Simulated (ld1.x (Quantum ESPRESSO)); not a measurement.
# An ultrasoft potential for ytterbium, from input to tests

Task: generate the file, and judge it by its errors in other configurations, its logarithmic derivatives, its ghosts and its cutoff.

Program: ld1.x (Quantum ESPRESSO) 7.5. Reference atom: LDA (PW92), scalar-relativistic, spherical and spin-unpolarised. All values are calculated.

## (1) Settings

The settings as typed:

| Item | Value |
| --- | --- |
| element | ytterbium (Yb, Z = 70) |
| type | ultrasoft |
| frozen core | [Kr] |
| valence charge | 34 |
| reference configuration | 4d10 4f14 5s2 5p6 5d0 6s1.5 6p0 (charge +0.5) |
| partial waves | 5s (bound): rcut 1.70, rcutus 1.85 bohr; 6s (bound): rcut 1.70, rcutus 1.85 bohr; 5p (bound): rcut 2.15, rcutus 2.70 bohr; 6p (bound, empty): rcut 2.15, rcutus 2.70 bohr; 4d (bound): rcut 0.95, rcutus 1.10 bohr; 5d (bound, empty): rcut 0.95, rcutus 1.10 bohr; 4f (bound): rcut 0.80, rcutus 0.90 bohr; 4f channel at -0.15 Ry: rcut 0.80, rcutus 0.90 bohr |
| local potential | all-electron potential smoothed inside 1.65 bohr (lloc = -1) |
| core correction | not asked for |
| augmentation charge | PSQ, inside the norm-conserving radii |

The nodes and maxima of the atom's own shells, from an earlier all-electron run, set the scale for the radii.

All-electron outer shells of the reference configuration (LDA (PW92), scalar-relativistic, ld1.x):

| shell | level (eV) | outermost node (bohr) | outermost maximum (bohr) |
| --- | --- | --- | --- |
| 4s | -462.28 | 0.26 | 0.46 |
| 4p | -340.84 | 0.26 | 0.48 |
| 4d | -181.02 | 0.24 | 0.49 |
| 5s | -58.39 | 0.58 | 1.07 |
| 5p | -30.86 | 0.62 | 1.24 |
| 6s | -6.73 | 1.46 | 3.12 |
| 4f | -6.49 | – | 0.49 |
| 5d | -3.62 | 0.70 | 2.04 |
| 6p | -3.31 | 1.80 | 4.27 |

## (2) Generation

Input file Yb.in:

```
 &input
   title='Yb', zed=70., rel=1, dft='PW', iswitch=3,
   config='[Xe] 4f14 5d0 6s1.5 6p0',
   nld=4, rlderiv=2.95, eminld=-15.0, emaxld=5.0, deld=0.04
 /
 &inputp
   pseudotype=3, tm=.true., lloc=-1, rcloc=1.65,
   nlcc=.false.,
   which_augfun='PSQ', rmatch_augfun_nc=.true.,
   file_pseudopw='Yb.UPF', file_wfcaegen='ae.wfc', file_wfcncgen='nc.wfc', file_beta='beta', file_chi='chi', file_wfcusgen='us.wfc'
 /
8
5S  1  0   2.00   0.00  1.70  1.85  0.0
6S  2  0   1.50   0.00  1.70  1.85  0.0
5P  2  1   6.00   0.00  2.15  2.70  0.0
6P  3  1   0.00   0.00  2.15  2.70  0.0
4D  3  2  10.00   0.00  0.95  1.10  0.0
5D  4  2   0.00   0.00  0.95  1.10  0.0
4F  4  3  14.00   0.00  0.80  0.90  0.0
4F  4  3   0.00  -0.15  0.80  0.90  0.0
 &test
   configts(1)='4d10 4f14 5s2 5p6 5d0 6s1.5 6p0'
 /
```

Command:

```console
ld1.x < Yb.in > Yb.out
```

Output in Yb.out (without the banner and most projector matrices):

```text
     Program LD1 v.7.5
     --------------------------- All-electron run ----------------------------

     Yb
     scalar relativistic calculation

     atomic number is 70.00
     dft =PW   lsd =0 sic =0 latt =0  beta=0.20 tr2=1.0E-14
     Exchange-correlation= PW
                           (   1   4   0   0   0   0   0)
     mesh =1269 r(mesh) =  99.63413 a.u. xmin = -7.00 dx = 0.01250
     1 Ry =  13.60569312 eV, c = 137.03599908

     n l     nl                  e(Ry)          e(Ha)          e(eV)
     1 0     1S 1( 2.00)     -4497.7630     -2248.8815    -61195.1835
     2 0     2S 1( 2.00)      -762.3133      -381.1566    -10371.8006
     2 1     2P 1( 6.00)      -672.1304      -336.0652     -9144.8005
     3 0     3S 1( 2.00)      -171.9669       -85.9835     -2339.7292
     3 1     3P 1( 6.00)      -144.7863       -72.3932     -1969.9184
     4 0     4S 1( 2.00)       -33.9773       -16.9886      -462.2842
     4 1     4P 1( 6.00)       -25.0514       -12.5257      -340.8417
     3 2     3D 1(10.00)      -111.6391       -55.8196     -1518.9278
     5 0     5S 1( 2.00)        -4.2913        -2.1457       -58.3863
     5 1     5P 1( 6.00)        -2.2684        -1.1342       -30.8635
     4 2     4D 1(10.00)       -13.3048        -6.6524      -181.0205
     4 3     4F 1(14.00)        -0.4770        -0.2385        -6.4902
     5 2     5D 1( 0.00)        -0.2663        -0.1332        -3.6237
     6 0     6S 1( 1.50)        -0.4944        -0.2472        -6.7273
     6 1     6P 1( 0.00)        -0.2434        -0.1217        -3.3114

     final scf error:  1.1E-15 reached in  42 iterations

     Etot =  -28102.149880 Ry,  -14051.074940 Ha, -382349.227369 eV

     Ekin =   30621.465371 Ry,   15310.732685 Ha,  416626.260813 eV
     Encl =  -69180.612766 Ry,  -34590.306383 Ha, -941250.187348 eV
     Eh   =   11025.136706 Ry,    5512.568353 Ha,  150004.626667 eV
     Exc  =    -568.139192 Ry,    -284.069596 Ha,   -7729.927500 eV

     normalization and overlap integrals

     s(1S/1S) =  1.000000  <r> =   0.0197  <r2> =    0.0005  r(max) =   0.0125
     s(2S/2S) =  1.000000  <r> =   0.0834  <r2> =    0.0082  r(max) =   0.0708
     s(2P/2P) =  1.000000  <r> =   0.0742  <r2> =    0.0067  r(max) =   0.0572
     s(3S/3S) =  1.000000  <r> =   0.2169  <r2> =    0.0538  r(max) =   0.1997
     s(3P/3P) =  1.000000  <r> =   0.2164  <r2> =    0.0543  r(max) =   0.1972
     s(4S/4S) =  1.000000  <r> =   0.4881  <r2> =    0.2692  r(max) =   0.4557
     s(4P/4P) =  1.000000  <r> =   0.5185  <r2> =    0.3062  r(max) =   0.4790
     s(3D/3D) =  1.000000  <r> =   0.1962  <r2> =    0.0451  r(max) =   0.1595
     s(5S/5S) =  1.000000  <r> =   1.2076  <r2> =    1.6456  r(max) =   1.0661
     s(5P/5P) =  1.000000  <r> =   1.4507  <r2> =    2.4069  r(max) =   1.2386
     s(4D/4D) =  1.000000  <r> =   0.5603  <r2> =    0.3649  r(max) =   0.4912
     s(4F/4F) =  1.000000  <r> =   0.7886  <r2> =    0.8729  r(max) =   0.4851
     s(5D/5D) =  1.000000  <r> =   3.0749  <r2> =   11.8292  r(max) =   2.0422
     s(6S/6S) =  1.000000  <r> =   3.6672  <r2> =   15.2442  r(max) =   3.1237
     s(6P/6P) =  1.000000  <r> =   5.0072  <r2> =   28.5100  r(max) =   4.2695

     ------------------------ End of All-electron run ------------------------

     --------------------- Generating US pseudopotential ---------------------

      Generating local potential from pseudized AE potential:
      Matching radius rcloc =   1.6500

      Local pseudo, rcloc= 1.651 Estimated cut-off energy=     9.05 Ry
      Wfc-us  5S rcutus= 1.871  Estimated cut-off energy=    15.53 Ry
      Wfc-us  6S rcutus= 1.871  Estimated cut-off energy=    31.00 Ry
      Wfc-us  5P rcutus= 2.722  Estimated cut-off energy=    11.79 Ry
      Wfc-us  6P rcutus= 2.722  Estimated cut-off energy=    22.23 Ry
      Wfc-us  4D rcutus= 1.107  Estimated cut-off energy=   102.22 Ry
      Wfc-us  5D rcutus= 1.107  Estimated cut-off energy=    83.41 Ry
      Wfc-us  4F rcutus= 0.906  Estimated cut-off energy=   191.29 Ry
      Wfc-us  4F rcutus= 0.906  Estimated cut-off energy=   193.21 Ry

     Q pseudized with Bessel functions
     Expected ecutrho=     970.7544 due to l1=  3   l2=  3

     ------------------- End of pseudopotential generation -------------------

     [... the all-electron block is printed once more ...]


     Computing logarithmic derivative in   2.95286
     Computing logarithmic derivative in   2.95286
     Computing the partial wave expansion
     R is outside the sphere for l=    0 j= 0.00
     R is outside the sphere for l=    0 j= 0.00
     R is outside the sphere for l=    1 j= 0.00
     R is outside the sphere for l=    1 j= 0.00
     R is outside the sphere for l=    2 j= 0.00
     R is outside the sphere for l=    2 j= 0.00
     R is outside the sphere for l=    3 j= 0.00
     R is outside the sphere for l=    3 j= 0.00

     ---------------------- Testing the pseudopotential ----------------------

     Yb
     scalar relativistic calculation

     atomic number is 70.00   valence charge is 34.00
     dft =PW   lsd =0 sic =0 latt =0  beta=0.20 tr2=1.0E-14
     mesh =1269 r(mesh) =  99.63413 xmin = -7.00 dx = 0.01250

     n l     nl             e AE (Ry)        e PS (Ry)    De AE-PS (Ry)
     3 2     4D   1(10.00)      -13.30476      -13.30476        0.00000
     4 3     4F   1(14.00)       -0.47702       -0.47703        0.00001
     1 0     5S   1( 2.00)       -4.29131       -4.29133        0.00002
     2 1     5P   1( 6.00)       -2.26842       -2.26843        0.00001
     4 2     5D   1( 0.00)       -0.26634       -0.26632       -0.00001
     2 0     6S   1( 1.50)       -0.49445       -0.49444       -0.00001
     3 1     6P   1( 0.00)       -0.24338       -0.24338       -0.00000

     eps = 9.9E-15  iter = 13

     Etot =  -28102.149880 Ry,  -14051.074940 Ha, -382349.227369 eV
     Etotps = -1388.741113 Ry,    -694.370556 Ha,  -18894.785405 eV

     Ekin =     324.274993 Ry,     162.137496 Ha,    4411.986041 eV
     Encl =   -2776.277952 Ry,   -1388.138976 Ha,  -37773.185844 eV
     Ehrt =    1254.994195 Ry,     627.497097 Ha,   17075.065883 eV
     Ecxc =     -90.376651 Ry,     -45.188325 Ha,   -1229.636976 eV
     Epseu=    -101.355697 Ry,     -50.677848 Ha,   -1379.014509 eV

     ---------------------- End of pseudopotential test ----------------------
```

It took 3.8 s on 1 thread of Intel Xeon 6975P-C, shared host. (Generation and the later configuration tests together.)

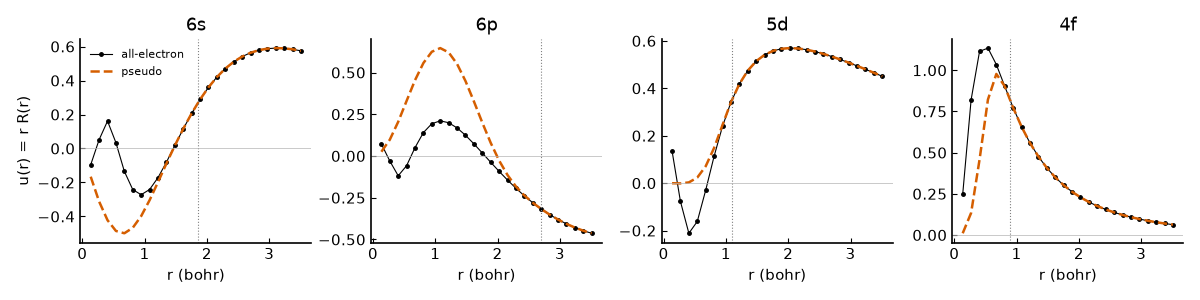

All-electron and pseudo partial waves (6s, 6p, 5d, 4f), with the matching radii dotted. The curves join 26 sampled radii, too few to resolve the innermost nodes.

## (3) Transferability test

Input file Yb.test.in:

```
 &input
   title='Yb', zed=70., rel=1, dft='PW', iswitch=2,
   config='[Xe] 4f14 5d0 6s1.5 6p0'
 /
 &test
   file_pseudo='Yb.UPF', nconf=10,
   configts(1)='4d10 4f14 5s2 5p6 5d0 6s1.5 6p0',
   configts(2)='4d10 4f14 5s2 5p6 5d0 6s2 6p0',
   configts(3)='4d10 4f14 5s2 5p6 5d0 6s1 6p0',
   configts(4)='4d10 4f14 5s2 5p6 5d0 6s0 6p0',
   configts(5)='4d10 4f13 5s2 5p6 5d1 6s2 6p0',
   configts(6)='4d10 4f13 5s2 5p6 5d0 6s2 6p0',
   configts(7)='4d10 4f14 5s1 5p6 5d0 6s2 6p0',
   configts(8)='4d10 4f14 5s2 5p6 5d0 6s0 6p1',
   configts(9)='4d10 4f14 5s2 5p6 5d0 6s1.5 6p0', lsdts(9)=1,
   configts(10)='4d10 4f14 5s2 5p6 5d0 6s1 6p0', lsdts(10)=1
 /
```

Command:

```console
ld1.x < Yb.test.in > Yb.test.out
```

Yb.test.out, the pseudopotential blocks, each with the warnings that came before it:

```text
     ---------------------- Testing the pseudopotential ----------------------

     Yb
     scalar relativistic calculation

     atomic number is 70.00   valence charge is 34.00
     dft =PW   lsd =0 sic =0 latt =0  beta=0.20 tr2=1.0E-14
     mesh =1269 r(mesh) =  99.63413 xmin = -7.00 dx = 0.01250

     n l     nl             e AE (Ry)        e PS (Ry)    De AE-PS (Ry)
     3 2     4D   1(10.00)      -13.30476      -13.30476        0.00000
     4 3     4F   1(14.00)       -0.47702       -0.47703        0.00001
     1 0     5S   1( 2.00)       -4.29131       -4.29133        0.00002
     2 1     5P   1( 6.00)       -2.26842       -2.26843        0.00001
     4 2     5D   1( 0.00)       -0.26634       -0.26632       -0.00001
     2 0     6S   1( 1.50)       -0.49445       -0.49444       -0.00001
     3 1     6P   1( 0.00)       -0.24338       -0.24338       -0.00000

     eps = 7.6E-15  iter = 13

     Etot =  -28102.149880 Ry,  -14051.074940 Ha, -382349.227369 eV
     Etotps = -1388.741112 Ry,    -694.370556 Ha,  -18894.785403 eV

     Ekin =     324.274993 Ry,     162.137496 Ha,    4411.986040 eV
     Encl =   -2776.277952 Ry,   -1388.138976 Ha,  -37773.185838 eV
     Ehrt =    1254.994194 Ry,     627.497097 Ha,   17075.065879 eV
     Ecxc =     -90.376651 Ry,     -45.188325 Ha,   -1229.636976 eV
     Epseu=    -101.355697 Ry,     -50.677848 Ha,   -1379.014508 eV

     ---------------------- End of pseudopotential test ----------------------

     Warning: n=3, l=2 expected 0 nodes, found 1
     ---------------------- Testing the pseudopotential ----------------------

     Yb
     scalar relativistic calculation

     atomic number is 70.00   valence charge is 34.00
     dft =PW   lsd =0 sic =0 latt =0  beta=0.20 tr2=1.0E-14
     mesh =1269 r(mesh) =  99.63413 xmin = -7.00 dx = 0.01250

     n l     nl             e AE (Ry)        e PS (Ry)    De AE-PS (Ry)
     3 2     4D   1(10.00)      -13.06663      -13.06537       -0.00126
     4 3     4F   1(14.00)       -0.23831       -0.23737       -0.00094
     1 0     5S   1( 2.00)       -4.04990       -4.04993        0.00003
     2 1     5P   1( 6.00)       -2.02746       -2.02764        0.00018
     4 2     5D   1( 0.00)       -0.06073       -0.06078        0.00005
     2 0     6S   1( 2.00)       -0.29977       -0.29984        0.00007
     3 1     6P   1( 0.00)       -0.08490       -0.08482       -0.00008

     eps = 6.2E-15  iter = 26

     Etot =  -28102.347740 Ry,  -14051.173870 Ha, -382351.919381 eV
     Etotps = -1388.939039 Ry,    -694.469520 Ha,  -18897.478336 eV
     dEtot_ae =      -0.197859 Ry
     dEtot_ps =      -0.197927 Ry,   Delta E=       0.000068 Ry

     Ekin =     324.331708 Ry,     162.165854 Ha,    4412.757693 eV
     Encl =   -2784.431209 Ry,   -1392.215604 Ha,  -37884.116550 eV
     Ehrt =    1263.056990 Ry,     631.528495 Ha,   17184.765803 eV
     Ecxc =     -90.530806 Ry,     -45.265403 Ha,   -1231.734359 eV
     Epseu=    -101.365723 Ry,     -50.682862 Ha,   -1379.150924 eV

     ---------------------- End of pseudopotential test ----------------------

     ---------------------- Testing the pseudopotential ----------------------

     Yb
     scalar relativistic calculation

     atomic number is 70.00   valence charge is 34.00
     dft =PW   lsd =0 sic =0 latt =0  beta=0.20 tr2=1.0E-14
     mesh =1269 r(mesh) =  99.63413 xmin = -7.00 dx = 0.01250

     n l     nl             e AE (Ry)        e PS (Ry)    De AE-PS (Ry)
     3 2     4D   1(10.00)      -13.56639      -13.56455       -0.00184
     4 3     4F   1(14.00)       -0.73924       -0.73759       -0.00165
     1 0     5S   1( 2.00)       -4.55673       -4.55474       -0.00198
     2 1     5P   1( 6.00)       -2.53283       -2.53118       -0.00165
     4 2     5D   1( 0.00)       -0.49566       -0.49537       -0.00030
     2 0     6S   1( 1.00)       -0.70215       -0.70202       -0.00013
     3 1     6P   1( 0.00)       -0.41670       -0.41739        0.00069

     eps = 7.1E-15  iter = 23

     Etot =  -28101.851297 Ry,  -14050.925649 Ha, -382345.164939 eV
     Etotps = -1388.442439 Ry,    -694.221220 Ha,  -18890.721749 eV
     dEtot_ae =       0.298583 Ry
     dEtot_ps =       0.298673 Ry,   Delta E=      -0.000090 Ry

     Ekin =     324.177856 Ry,     162.088928 Ha,    4410.664420 eV
     Encl =   -2767.423138 Ry,   -1383.711569 Ha,  -37652.709963 eV
     Ehrt =    1246.338522 Ry,     623.169261 Ha,   16957.299452 eV
     Ecxc =     -90.217324 Ry,     -45.108662 Ha,   -1227.469224 eV
     Epseu=    -101.318354 Ry,     -50.659177 Ha,   -1378.506434 eV

     ---------------------- End of pseudopotential test ----------------------
```

7 tests gave no usable energy difference (4d10 4f14 5s2 5p6 5d0 6s0 6p0; 4d10 4f13 5s2 5p6 5d1 6s2 6p0; 4d10 4f13 5s2 5p6 5d0 6s2 6p0; 4d10 4f14 5s1 5p6 5d0 6s2 6p0; others); the test run stopped with "negative rho".

Energies count from the reference configuration 4d10 4f14 5s2 5p6 5d0 6s1.5 6p0; the error is all-electron less pseudo. A star marks tests that logged a warning.

```csv
valence configuration,charge,ΔE all-electron (eV),error AE − PS (meV)
4d10 4f14 5s2 5p6 5d0 6s2 6p0 *,0,-2.692,+0.9
4d10 4f14 5s2 5p6 5d0 6s1 6p0,+1,4.062,-1.2
```

## (4) Scattering by logarithmic derivatives

Taken from the files of the generation run. The phase is arctan(r·u′/u) with u = r·R, unwrapped, with energies in Ry. A pole is an energy at which the radial function vanishes at the test radius. The pseudo phase is shifted by a multiple of π to meet the all-electron one at the reference energy. Levels narrower than the energy grid can be missing from the poles. Left out: p, where the overlap operator is not positive , so their phases aren't trusted. The last column is the largest difference on the grid between −1 and +1 Ry.

| channel | radius (bohr) | reference (Ry) | poles AE | poles PS | window around the reference with phases within 0.05 rad (Ry) | largest difference near zero (rad) |
| --- | --- | --- | --- | --- | --- | --- |
| s | 2.95 | -0.49 | -4.26, 1.75 | -4.26, 1.76 | below 4.6 | 0.000 |
| d | 2.95 | -0.27 | 0.46 | 0.47 | below 2.2 | 0.002 |
| f | 2.95 | -0.48 | -0.45, 3.30 | -0.45, 3.30 | the whole range | 0.000 |

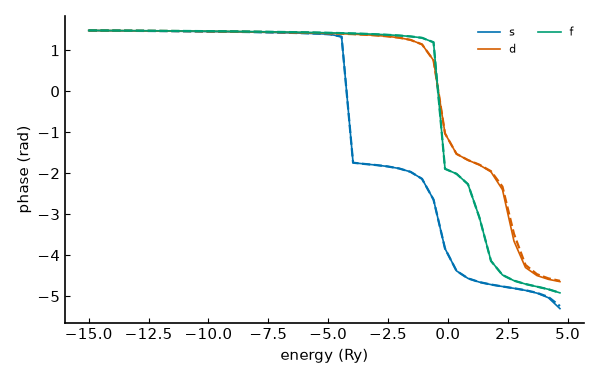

All-electron (solid) and pseudo (dashed) phases against energy.

## (5) Cutoff and ghost test in a Bessel basis

This step uses the generator's waves and projectors in a separate script. Basis: spherical Bessel functions vanishing at 20 bohr, q² up to the cutoff; potential fixed at the reference.

No cutoffs are read. The overlap operator is not positive in p (lowest eigenvalue -0.605), so the test is not defined there. The ghost test is not conclusive.

## (6) Outcome

| quantity | value |
| --- | --- |
| cutoffs | not determined |
| bound ghosts | not determined |
| largest test error (AE − PS) | -1.2 meV, for 4d10 4f14 5s2 5p6 5d0 6s1 6p0 (7 tests unsolved) |
| largest phase difference near zero energy, channels read | 0.002 rad |
| lowest eigenvalue of the overlap (Bessel basis) | -0.605 (p) |
| density cutoff estimated by the generator | 971 Ry |

**Reading.** The overlap operator is not positive definite in p, so a plane-wave run would break down once the basis is large enough. The worst unpolarised test, 4d10 4f14 5s2 5p6 5d0 6s1 6p0, is off by 1.2 meV on 4.1 eV; by total energies transferability rates as very good where solved. The test run broke off, so later configurations gave nothing; the verdict rests on few tests. No cutoffs are read. Ghosts could not be judged. Near zero energy the phases of the channels with partial waves that could be evaluated agree within 0.002 rad. These are tests on the free atom; a crystal test is still owed.
